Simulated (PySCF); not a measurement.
# C$_{5}$H$_{10}$N$_{2}$SSi (SMILES C[Si](C)(C)c1nncs1): what the fields show

```json
{"atom": "C", "x (Å)": "-1.5243", "y (Å)": "1.5096", "z (Å)": "0.6870"}
{"atom": "Si", "x (Å)": "-0.6914", "y (Å)": "-0.0503", "z (Å)": "-0.0019"}
{"atom": "C", "x (Å)": "-1.1331", "y (Å)": "-0.3706", "z (Å)": "-1.8287"}
{"atom": "C", "x (Å)": "-1.0480", "y (Å)": "-1.5981", "z (Å)": "1.0526"}
{"atom": "C", "x (Å)": "1.1812", "y (Å)": "0.2364", "z (Å)": "0.0664"}
{"atom": "N", "x (Å)": "1.7489", "y (Å)": "1.3034", "z (Å)": "0.5013"}
{"atom": "N", "x (Å)": "3.0727", "y (Å)": "1.2915", "z (Å)": "0.4569"}
{"atom": "C", "x (Å)": "3.5546", "y (Å)": "0.2029", "z (Å)": "-0.0181"}
{"atom": "S", "x (Å)": "2.3525", "y (Å)": "-0.9600", "z (Å)": "-0.4746"}
{"atom": "H", "x (Å)": "-1.2611", "y (Å)": "2.3844", "z (Å)": "0.1016"}
{"atom": "H", "x (Å)": "-1.2139", "y (Å)": "1.6994", "z (Å)": "1.7093"}
{"atom": "H", "x (Å)": "-2.6054", "y (Å)": "1.4131", "z (Å)": "0.6776"}
{"atom": "H", "x (Å)": "-0.5958", "y (Å)": "-1.2294", "z (Å)": "-2.2216"}
{"atom": "H", "x (Å)": "-0.8865", "y (Å)": "0.4847", "z (Å)": "-2.4515"}
{"atom": "H", "x (Å)": "-2.1946", "y (Å)": "-0.5660", "z (Å)": "-1.9450"}
{"atom": "H", "x (Å)": "-0.7539", "y (Å)": "-1.4482", "z (Å)": "2.0875"}
{"atom": "H", "x (Å)": "-2.1059", "y (Å)": "-1.8412", "z (Å)": "1.0439"}
{"atom": "H", "x (Å)": "-0.5084", "y (Å)": "-2.4644", "z (Å)": "0.6796"}
{"atom": "H", "x (Å)": "4.6025", "y (Å)": "0.0117", "z (Å)": "-0.1299"}
```

Geometry: GFN2-xTB.

The calculation used mPW1PW91/pcSseg-1, SCF density, in a tetrahydrofuran solvent model, non-relativistic in PySCF 2.14.0.

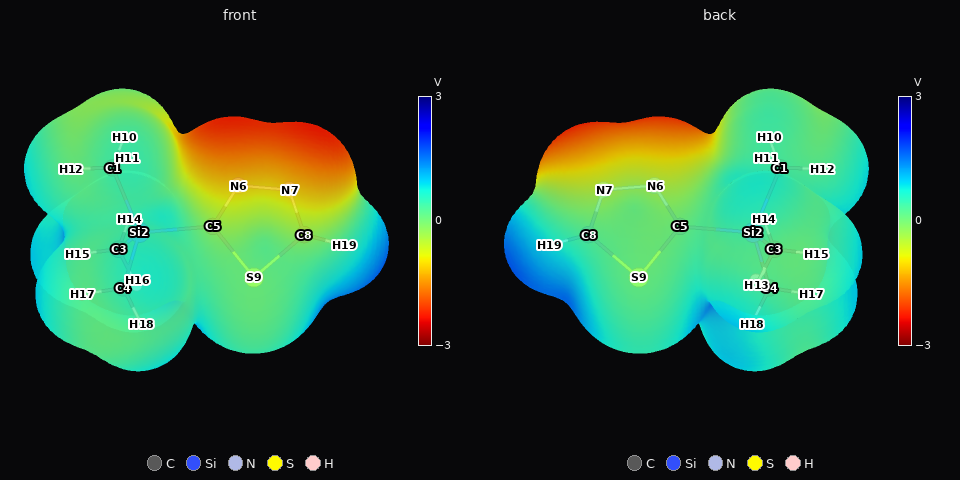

Figure 1. The molecular electrostatic potential painted on the density surface at 0.002 e/bohr³, seen from the front and from behind; the colour scale runs from red (negative) to blue (positive).

> Describe the electrostatic potential map.

The most negative region (about −2.3 V) lies over N6 and N7, the most positive (about +1.6 V) over C8, S9 and H19.

> How polar is the molecule by this calculation?

Its dipole moment is 4.23 D.

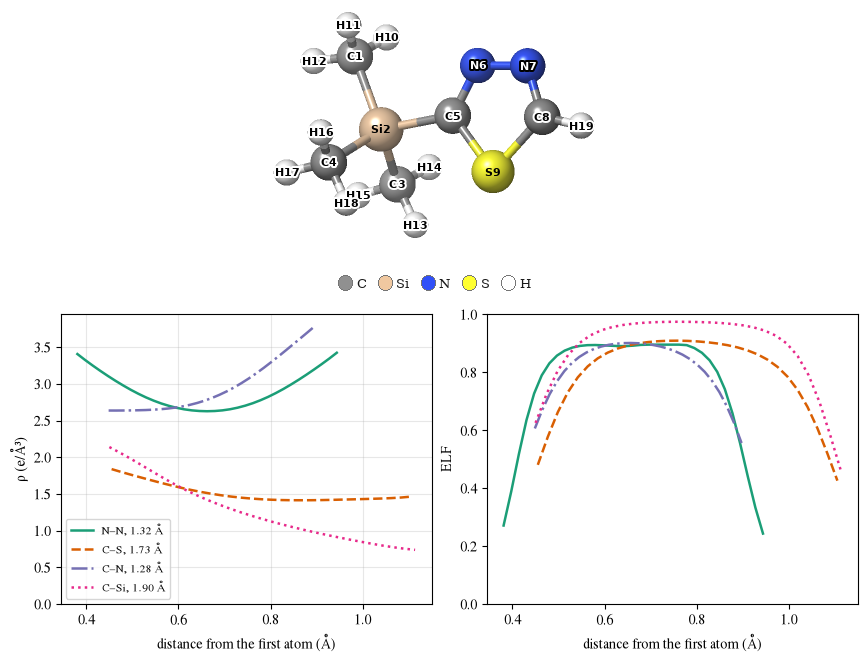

Figure 2. Total electron density and ELF along straight lines between neighbouring atoms. The curves leave out the atomic cores. The structure is drawn too.

> Compare the contacts.

N–N (1.32 Å): ρ at the midpoint is about 2.6 e/Å³; the ELF peaks at about 0.90 between the atoms, as expected for a covalent bond.
C–S (1.73 Å): ρ is about 1.4 e/Å³ halfway; the ELF peaks at about 0.90 between the atoms, as expected for localised, covalent bonding.
C–N (1.28 Å): ρ is about 2.7 e/Å³ halfway; the ELF peaks at about 0.90 between the atoms: localised, covalent bonding.
C–Si (1.90 Å): the density is about 0.91 e/Å³ at the midpoint; the ELF peaks at about 1 between the atoms; localised, covalent bonding.

Cost: the mPW1PW91/pcSseg-1 NMR shielding run behind this (19 atoms in its input) took 47 s (wall time) on one thread of Intel Xeon Platinum 8581C, with a peak memory of 1.1 GiB. The host was shared, so the time is rough.
